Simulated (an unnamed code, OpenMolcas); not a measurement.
**AlHCl2 (SMILES [H][Al]([Cl])[Cl]): the energy, rung by rung**

AlHCl2: 4 atoms, total charge 0, spin state singlet. SMILES: `[H][Al]([Cl])[Cl]`. Geometry: a GFN2-xTB relaxation, a rough one for these elements and not checked as a minimum.

```xyz
4

Al   -0.0478   -0.0807   -0.0004
Cl    1.9719   -0.1826    0.0143
Cl   -1.0957    1.6499   -0.0158
H    -0.8284   -1.3866    0.0020
```

Each level gives the energy change with the Al1–Cl2 bond stretched from 2.022 to 2.528 Å (eV). The values are calculated.

```tsv
level	kind	program	value (eV)	CPU time (all runs)
HF/STO-3G (restricted)	Hartree–Fock	unnamed code	1.56	0.38 s
SVWN5/STO-3G (restricted)	LDA	unnamed code	1.35	2 s
BLYP/STO-3G (restricted)	GGA	unnamed code	1.10	3 s
M06-2X/STO-3G (restricted)	hybrid meta-GGA	OpenMolcas	1.42	–
PBE0/STO-3G (restricted)	global hybrid	OpenMolcas	1.35	–
HSE06/STO-3G (restricted)	range-separated hybrid	unnamed code	1.35	3.5 s
RPA@PBE/STO-3G (restricted)	RPA	unnamed code	1.22	4.5 s
MP2/STO-3G (restricted)	perturbation theory	unnamed code	1.46	0.43 s
CCSDT(Q)/STO-3G (restricted)	coupled cluster or CI	unnamed code	1.39	0.83 s
CISD/STO-3G (restricted)	coupled cluster or CI	OpenMolcas	1.40	–
```

The first shape isn't each level's own minimum. The values span 1.10 to 1.56 eV. All rows use very small basis sets, so even the best lies far from the true value. CPU times are rough (shared hosts): they show what a rung costs within a factor of a few.

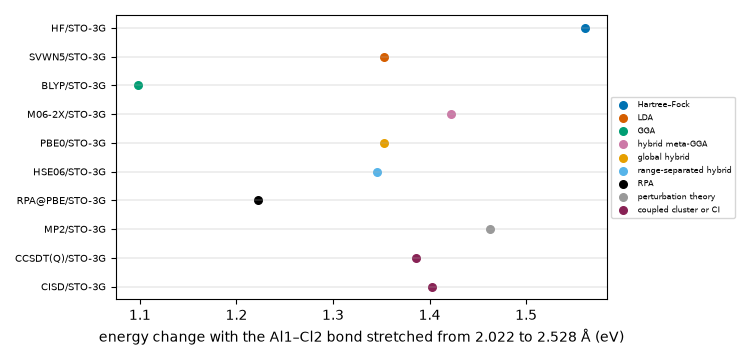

The values of the table, level by level.

Hardware for the timed runs behind this: one thread of Arm Neoverse V1. The machines were shared, and the unnamed code was a development build.
